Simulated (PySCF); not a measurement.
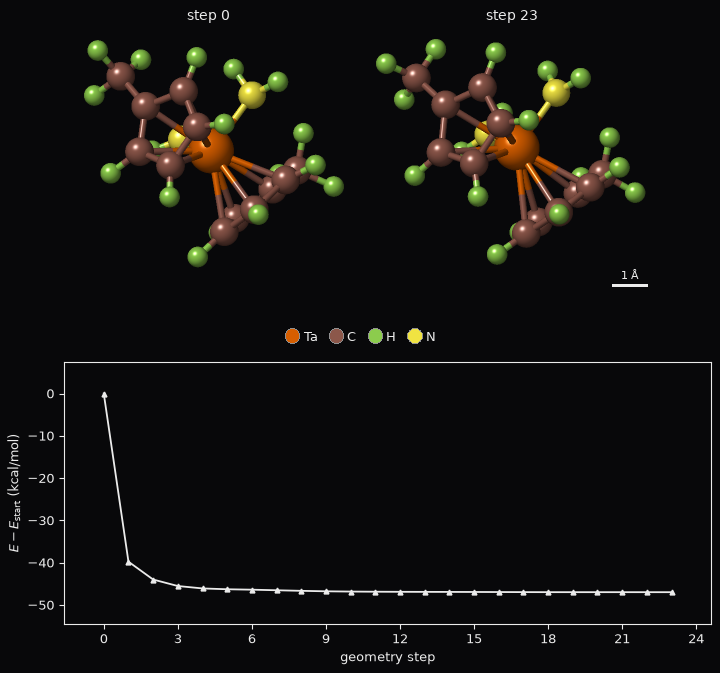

First and last geometry of a relaxation of C$_{12}$H$_{18}$N$_{2}$Ta (multiplicity 2), with the history of the run. The picture is a ball-and-stick view, seen from a free direction.

The start comes from GFN1-xTB. Its atoms were then displaced at random by about 0.03 Å.

Level of theory: PySCF 2.14.0, density-fitted response routines, PBE0-D3(BJ)/def2-SVP geometry optimisation, gas phase. 

Read the history and describe the run.

The run was cut off at its time limit before the relaxation converged, so the last structure is only a point on the way. Over 23 geometry steps the energy falls by 47.0 kcal/mol. The atom that moves furthest after the best rigid fit is an H atom (0.58 Å). Largest moves by element: H 0.58 Å, C 0.23 Å, N 0.21 Å, Ta 0.11 Å. Near-neighbour distances that change, for instance: C–Ta 2.308 → 2.450 Å, C–Ta 2.355 → 2.489 Å, C–Ta 2.396 → 2.529 Å, C–Ta 2.337 → 2.455 Å. Among the angles between lasting bonds that change: Ta–C–H 130.8° → 118.4°, H–C–H 98.2° → 108.4°, Ta–N–H 113.1° → 123.2°. Among other motions, torsion angles change about C–C by about 25°, N–Ta by about 20°. Cost: 89 min on 1 thread of Arm Neoverse V1, on a shared host.

| step | E − E(0), kcal/mol |
| --- | --- |
| 0 | 0.00 |
| 1 | -39.77 |
| 2 | -43.99 |
| 3 | -45.52 |
| 4 | -46.09 |
| 5 | -46.29 |
| 6 | -46.39 |
| 7 | -46.52 |
| 8 | -46.66 |
| 9 | -46.77 |
| 10 | -46.83 |
| 11 | -46.87 |
| 12 | -46.89 |
| 13 | -46.91 |
| 14 | -46.92 |
| 15 | -46.93 |
| 16 | -46.94 |
| 17 | -46.96 |
| 18 | -46.97 |
| 19 | -46.97 |
| 20 | -46.97 |
| 21 | -46.98 |
| 22 | -46.98 |
| 23 | -46.98 |
